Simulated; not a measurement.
# Zone-centre vibrations of LaP

LaP in the cubic space group F4̄3m; a = 6.543 Å. The modes were computed with PBEsol by linear response (a plane-wave cutoff of 1497 eV and 8 × 8 × 8 k-points), at the computed lattice constants. Each line is drawn with a width of 10 cm⁻¹, chosen for the plot; the lines are those of transverse modes, and the longitudinal ones of polar modes lie higher.

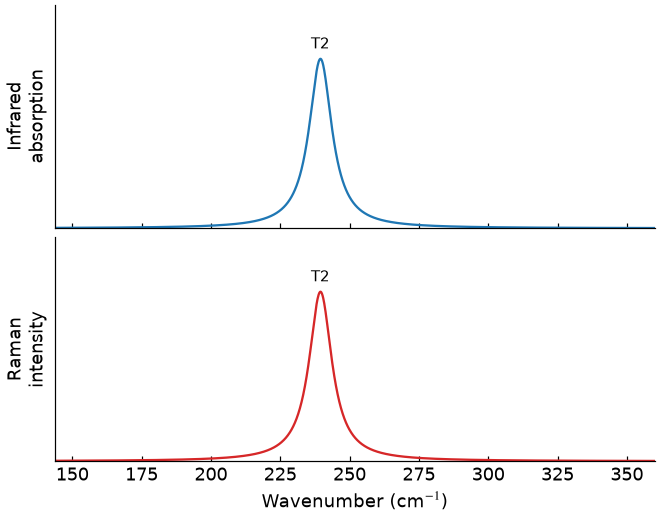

With two atoms in the primitive cell there are 3 optical modes. The two transverse ones lie at 239.5 cm⁻¹; the longitudinal one is lifted by its electric field. The crystal lacks a centre of inversion, which lets a mode appear in both spectra: 240 cm⁻¹. The vibrations raise the dielectric constant from 8.58 (electrons alone) to 13.61. By the Lyddane–Sachs–Teller relation the longitudinal partner of the single infrared mode then lies at 302 cm⁻¹.

The structure was drawn up for calculations; no measured crystal of this kind stands behind it.

The run (DFPT phonons and Raman tensors, PBEsol, LaP, 2 atoms, k-mesh 8×8×8, cutoff 1496.6 eV) took 3.4 min on 4 threads of Arm Neoverse V2, shared host.
